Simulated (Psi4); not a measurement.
# Geometry relaxation of ZrO (part 1 of 3)

- system: ZrO, SMILES [O][Zr]
- method: MP2/def2-SVP, RHF, core potentials def2 (Psi4 1.11)

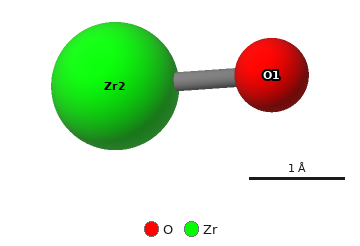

Fig. 1: The input geometry (ball-and-stick view, seen at a tilt; atoms are numbered from 1 in the order of the input). Sticks mark near contacts.

## The input (job.dat)
```
memory 1.6 GB

molecule {
  0 1
  O      0.000000     0.000000     0.000000
  Zr     0.000000     0.000000     1.711600
  units angstrom
}

set globals {
  basis def2-SVP
  reference rhf
  geom_maxiter 60
  num_frozen_docc 1
}

optimize("mp2")
```

Launch command:
```bash
psi4 job.dat job.out -n 1
```

## What the program printed
```
Psi4 1.11 release

gradient() will perform analytic gradient computation.
    SCF Algorithm Type (re)set to DF.

   => Loading Basis Set <=

    Name: DEF2-SVP
    Role: ORBITAL
    Keyword: BASIS

    !!!  WARNING: ECP capability is in beta. Please check occupations closely.  !!!

         ---------------------------------------------------------
                                   SCF
                              RHF Reference
                        1 Threads,   1525 MiB Core
         ---------------------------------------------------------

  ==> Geometry <==

    Molecular point group: c2v
    Full point group: C_inf_v

    Geometry (in Angstrom), charge = 0, multiplicity = 1:

       Center              X                  Y                   Z               Mass
    ------------   -----------------  -----------------  -----------------  -----------------
         O            0.000000000000     0.000000000000    -1.453082567658    15.994914619570
         ZR           0.000000000000     0.000000000000     0.258517432342    89.904697700000

  Running in c2v symmetry.

  Rotational constants: A = ************  B =      0.42376  C =      0.42376 [cm^-1]
  Rotational constants: A = ************  B =  12704.06487  C =  12704.06487 [MHz]
  Nuclear repulsion =   29.680423127085774

  Charge       = 0
  Multiplicity = 1
  Electrons    = 20
  Nalpha       = 10
  Nbeta        = 10

  ==> Algorithm <==

  SCF Algorithm Type is DF.
  DIIS enabled.
  MOM disabled.
  Fractional occupation disabled.
  Guess Type is SAD.
  Energy threshold   = 1.00e-10
  Density threshold  = 1.00e-10
  Integral threshold = 1.00e-12

  ==> Primary Basis <==

  Basis Set: DEF2-SVP
    Blend: DEF2-SVP
    Number of shells: 17
    Number of basis functions: 45
    Number of Cartesian functions: 51
    Spherical Harmonics?: true
    Max angular momentum: 3

  Core potential: DEF2-SVP
    Number of shells: 4
    Number of ECP primitives: 14
    Number of ECP core electrons: 28
    Max angular momentum: 3

   => Loading Basis Set <=

    Name: (DEF2-SVP AUX)
    Role: JKFIT
    Keyword: DF_BASIS_SCF

  ==> Integral Setup <==

  DFHelper Memory: AOs need 0.006 GiB; user supplied 1.118 GiB.
  SCF_SUBTYPE=INCORE selected. In-core MEM_DF algorithm will be used.
  Using in-core AOs.

  ==> MemDFJK: Density-Fitted J/K Matrices <==

    J tasked:                   Yes
    K tasked:                   Yes
    wK tasked:                   No
    Memory [MiB]:              1144
    Algorithm:                 Core
    Schwarz Cutoff:           1E-12
    Mask sparsity (%):       0.0000
    Fitting Condition:        1E-10

   => Auxiliary Basis Set <=

  Basis Set: (DEF2-SVP AUX)
    Blend: DEF2-UNIVERSAL-JKFIT
    Number of shells: 74
    Number of basis functions: 332
    Number of Cartesian functions: 477
    Spherical Harmonics?: true
    Max angular momentum: 6

  Minimum eigenvalue in the overlap matrix is 2.0341463568E-02.
  Reciprocal condition number of the overlap matrix is 5.7617333047E-03.
    Using symmetric orthogonalization.

  ==> Pre-Iterations <==

  SCF Guess: Superposition of Atomic Densities via on-the-fly atomic UHF (no occupation information).

   -------------------------
    Irrep   Nso     Nmo
   -------------------------
     A1        21      21
     A2         4       4
     B1        10      10
     B2        10      10
   -------------------------
    Total      45      45
   -------------------------

  ==> Iterations <==

                           Total Energy        Delta E     RMS |[F,P]|

   @DF-RHF iter SAD:  -120.47390800384650   -1.20474e+02   0.00000e+00
   @DF-RHF iter   1:  -120.86385577105000   -3.89948e-01   3.05282e-02 ADIIS/DIIS
   @DF-RHF iter   2:  -120.27216170984798    5.91694e-01   5.60021e-02 ADIIS/DIIS
   @DF-RHF iter   3:  -121.20889505731699   -9.36733e-01   5.22072e-03 ADIIS/DIIS
   @DF-RHF iter   4:  -121.23643891297999   -2.75439e-02   2.55437e-03 ADIIS/DIIS
   @DF-RHF iter   5:  -121.25513716022837   -1.86982e-02   1.73084e-03 ADIIS/DIIS
   @DF-RHF iter   6:  -121.26790750305807   -1.27703e-02   9.25937e-04 ADIIS/DIIS
   @DF-RHF iter   7:  -121.27233270078331   -4.42520e-03   7.62058e-04 ADIIS/DIIS
   @DF-RHF iter   8:  -121.27611570261584   -3.78300e-03   5.36264e-04 ADIIS/DIIS
   @DF-RHF iter   9:  -121.27903190695353   -2.91620e-03   3.54891e-04 ADIIS/DIIS
   @DF-RHF iter  10:  -121.27946898997739   -4.37083e-04   1.48749e-04 ADIIS/DIIS
   @DF-RHF iter  11:  -121.27958787683846   -1.18887e-04   6.32325e-05 DIIS
   @DF-RHF iter  12:  -121.27959392670516   -6.04987e-06   5.44231e-05 DIIS
   @DF-RHF iter  13:  -121.27959573310406   -1.80640e-06   1.80485e-05 DIIS
   @DF-RHF iter  14:  -121.27959594938233   -2.16278e-07   1.40309e-05 DIIS
   @DF-RHF iter  15:  -121.27959609389086   -1.44509e-07   1.12982e-06 DIIS
   @DF-RHF iter  16:  -121.27959609529613   -1.40527e-09   3.72636e-07 DIIS
   @DF-RHF iter  17:  -121.27959609546416   -1.68029e-10   2.76515e-07 DIIS
   @DF-RHF iter  18:  -121.27959609552710   -6.29399e-11   1.37063e-07 DIIS
   @DF-RHF iter  19:  -121.27959609555049   -2.33911e-11   1.83947e-08 DIIS
   @DF-RHF iter  20:  -121.27959609555114   -6.53699e-13   4.47827e-09 DIIS
   @DF-RHF iter  21:  -121.27959609555118   -4.26326e-14   1.74243e-09 DIIS
   @DF-RHF iter  22:  -121.27959609555123   -4.26326e-14   5.14949e-10 DIIS
   @DF-RHF iter  23:  -121.27959609555127   -4.26326e-14   8.39688e-11 DIIS
  Energy and wave function converged.

  ==> Post-Iterations <==

    Orbital Energies [Eh]
    ---------------------

    Doubly Occupied:

       1A1   -20.548026     2A1    -2.630416     3A1    -1.657734
       1B2    -1.592236     1B1    -1.592236     4A1    -1.144737
       5A1    -0.505040     2B2    -0.495241     2B1    -0.495241
       6A1    -0.246747

    Virtual:

       3B2     0.011642     3B1     0.011642     1A2     0.030733
       7A1     0.030733     8A1     0.038806     9A1     0.114727
       4B2     0.128293     4B1     0.128293    10A1     0.185503
       5B2     0.305872     5B1     0.305872     2A2     0.311133
      11A1     0.311133     6B2     0.356746     6B1     0.356746
      12A1     0.360171    13A1     0.544504    14A1     1.038315
       3A2     1.038315     7B2     1.042871     7B1     1.042871
      15A1     1.070169     8B2     1.134429     8B1     1.134429
       9B2     1.392332     9B1     1.392332    16A1     1.392997
      17A1     1.553814    18A1     1.746081    19A1     3.027024
       4A2     3.027024    10B2     3.233969    10B1     3.233969
      20A1     3.407917    21A1    33.465112

    Final Occupation by Irrep:
             A1    A2    B1    B2
    DOCC [     6,    0,    2,    2 ]
    NA   [     6,    0,    2,    2 ]
    NB   [     6,    0,    2,    2 ]

  @DF-RHF Final Energy:  -121.27959609555127

   => Energetics <=

    Nuclear Repulsion Energy =             29.6804231270857741
    One-Electron Energy =                -240.1047329835053858
    Two-Electron Energy =                  89.1447137608683278
    Total Energy =                       -121.2795960955512697

Computation Completed

Properties will be evaluated at   0.000000,   0.000000,   0.000000 [a0]

Properties computed using the SCF density matrix

 Multipole Moments:

 ------------------------------------------------------------------------------------
     Multipole            Electronic (a.u.)      Nuclear  (a.u.)        Total (a.u.)
 ------------------------------------------------------------------------------------

 L = 1.  Multiply by 2.5417464519 to convert [e a0] to [Debye]
 Dipole X            :          0.0000000            0.0000000            0.0000000
 Dipole Y            :          0.0000000            0.0000000            0.0000000
 Dipole Z            :         17.3285388          -16.1050990            1.2234398
 Magnitude           :                                                    1.2234398

 ------------------------------------------------------------------------------------

	total time  =          1 seconds =       0.02 minutes

  //>>>>>>>>>>>>>>>>>>>>>>>>>>>>>>>>>>>//
  //               DFMP2               //
  //<<<<<<<<<<<<<<<<<<<<<<<<<<<<<<<<<<<//

   => Loading Basis Set <=

    Name: (DEF2-SVP AUX)
    Role: RIFIT
    Keyword: DF_BASIS_MP2

	 --------------------------------------------------------
	                          DF-MP2
	      2nd-Order Density-Fitted Moller-Plesset Theory
	              RMP2 Wavefunction,   1 Threads

	 --------------------------------------------------------

   => Auxiliary Basis Set <=

  Basis Set: (DEF2-SVP AUX)
    Blend: DEF2-SVP-RI
    Number of shells: 46
    Number of basis functions: 180
    Number of Cartesian functions: 236
    Spherical Harmonics?: true
    Max angular momentum: 5

	 --------------------------------------------------------
	                 NBF =    45, NAUX =   180
	 --------------------------------------------------------
	   CLASS    FOCC     OCC    AOCC    AVIR     VIR    FVIR
	   PAIRS       1      10       9      35      35       0
	 --------------------------------------------------------

  DFHelper Memory: AOs need 0.006 GiB; user supplied 1.118 GiB.
  SCF_SUBTYPE=INCORE selected. In-core MEM_DF algorithm will be used.
  Using in-core AOs.

         ------------------------------------------------------------
                                     CPHF
         ------------------------------------------------------------

  ==> Geometry <==

    Molecular point group: c2v
    Full point group: C_inf_v

    Geometry (in Angstrom), charge = 0, multiplicity = 1:

       Center              X                  Y                   Z               Mass
    ------------   -----------------  -----------------  -----------------  -----------------
         O            0.000000000000     0.000000000000    -1.453082567658    15.994914619570
         ZR           0.000000000000     0.000000000000     0.258517432342    89.904697700000

  Nuclear repulsion =   29.680423127085774
  Reference energy  = -121.279596095551270

  ==> Basis Set <==

  Basis Set: DEF2-SVP
    Blend: DEF2-SVP
    Number of shells: 17
    Number of basis functions: 45
    Number of Cartesian functions: 51
    Spherical Harmonics?: true
    Max angular momentum: 3

  Core potential: DEF2-SVP
    Number of shells: 4
    Number of ECP primitives: 14
    Number of ECP core electrons: 28
    Max angular momentum: 3

   Number of roots    =         1
   Preconditioning    =    JACOBI
   Convergence cutoff =     1E-06
   Maximum iterations =       100

   => Auxiliary Basis Set <=

  Basis Set: (DEF2-SVP AUX)
    Blend: DEF2-UNIVERSAL-JKFIT
    Number of shells: 74
    Number of basis functions: 332
    Number of Cartesian functions: 477
    Spherical Harmonics?: true
    Max angular momentum: 6

  ==> CPHF Iterations <==

  => Iterations <=

             Iter  Converged  Remaining    Residual
  CGR           1          0          1   1.627E-01
  CGR           2          0          1   5.092E-02
  CGR           3          0          1   1.589E-02
  CGR           4          0          1   4.590E-03
  CGR           5          0          1   1.504E-03
  CGR           6          0          1   3.696E-04
  CGR           7          0          1   8.671E-05
  CGR           8          0          1   2.847E-05
  CGR           9          0          1   6.946E-06
  CGR          10          0          1   1.466E-06
  CGR          11          1          0   1.869E-07

    CGRSolver converged.

  ==> DFCorrGrad: Density-Fitted Correlated Gradients <==

    Integrals threads:           1
    Memory [GiB]:            1.118
    Schwarz Cutoff:          0E+00
    Fitting Condition:       1E-10

   => Auxiliary Basis Set <=

  Basis Set: (DEF2-SVP AUX)
    Blend: DEF2-UNIVERSAL-JKFIT
    Number of shells: 74
    Number of basis functions: 332
    Number of Cartesian functions: 477
    Spherical Harmonics?: true
    Max angular momentum: 6

	-----------------------------------------------------------
	 ==================> DF-MP2 Energies <====================
	-----------------------------------------------------------
	 Reference Energy          =    -121.2795960955512697 [Eh]
	 Singles Energy            =      -0.0000000000000000 [Eh]
	 Same-Spin Energy          =      -0.1356858302466012 [Eh]
	 Opposite-Spin Energy      =      -0.3108178858459165 [Eh]
	 Correlation Energy        =      -0.4465037160925177 [Eh]
	 Total Energy              =    -121.7260998116437918 [Eh]
	-----------------------------------------------------------
	 ================> DF-SCS-MP2 Energies <==================
	-----------------------------------------------------------
	 SCS Same-Spin Scale       =       0.3333333333333333 [-]
	 SCS Opposite-Spin Scale   =       1.2000000000000000 [-]
	 SCS Same-Spin Energy      =      -0.0452286100822004 [Eh]
	 SCS Opposite-Spin Energy  =      -0.3729814630150998 [Eh]
	 SCS Correlation Energy    =      -0.4182100730973002 [Eh]
	 SCS Total Energy          =    -121.6978061686485688 [Eh]
	-----------------------------------------------------------

  -Total Gradient:
     Atom            X                  Y                   Z
    ------   -----------------  -----------------  -----------------
       1        0.000000000000     0.000000000000     0.019408739335
       2        0.000000000000    -0.000000000000    -0.019408739335

	total time  =          0 seconds =       0.00 minutes

    			-----------------------------------------

    			 OPTKING 3.0: for geometry optimizations

    			        with contributions from

    			-----------------------------------------

	                            ===> Fragment 1 <==

	 Z (Atomic Numbers)          Masses                          Geom
	       8.000000            15.994915          0.00000000  0.00000000 -2.74592809
	      40.000000            89.904698          0.00000000  0.00000000  0.48852715

	 - Coordinate -           - BOHR/RAD -       - ANG/DEG -
	 R(1,2)           =         3.234455           1.711600

	        --- Internal Coordinate Step in ANG or DEG, aJ/ANG or AJ/DEG ---
	-------------------------------------------------------------------------------
	           Coordinate      Previous         Force          Change          New
	           ----------      --------        ------          ------        ------
	               R(1,2)       1.71160        0.15990        0.02965       1.74125
	-------------------------------------------------------------------------------

	                                 ==> Convergence Check <==

	Measures of convergence in internal coordinates in au.
```

Run time: the Psi4 run behind this (2 atoms in its input) needed 5.1 s of wall time on one thread of AMD EPYC 9R45 (Zen 5). The host was shared, so the time is rough.
